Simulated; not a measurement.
# Relaxation around Nb on the Si site in SiC

Nb on the Si site in SiC, a crystal with space group F4̄3m: neutral, in a supercell of 54 atoms whose total spin moment was set to 1 μB. The atoms were relaxed with r²SCAN.

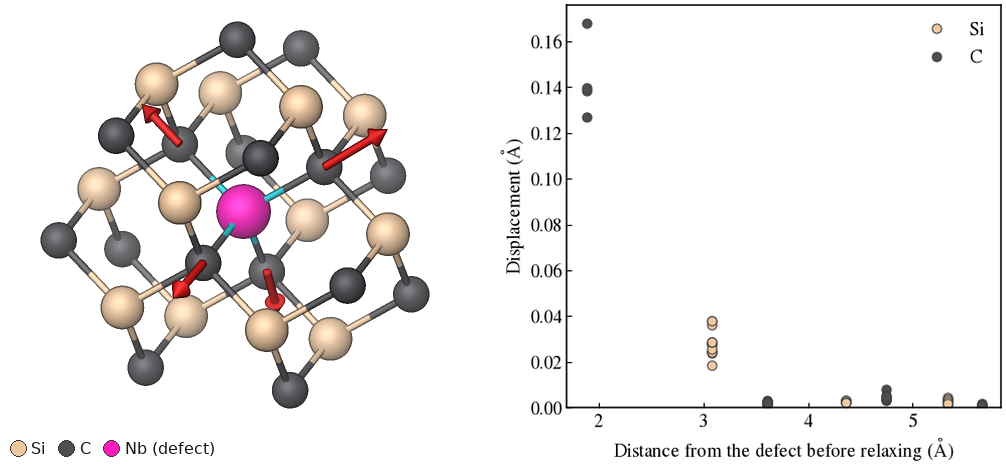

Left: the surroundings of the defect before relaxing, with arrows 9 times as long as the displacements. Right: how far each other atom moves.

The nearest neighbours of the Nb atom are four C. Their distance from it grows from 1.89 to 2.03 Å on average. The largest displacement of another atom is 0.17 Å; beyond 4.6 Å, half the shortest distance between a defect and its periodic image, no atom moves by more than 0.01 Å.

Run time: 6.8 min on 4 threads of Arm Neoverse V1, shared host (relaxation of atoms, r2SCAN, spin-polarised, NbSi26C27, 54 atoms, k-mesh 2×2×2, cutoff 500 eV).
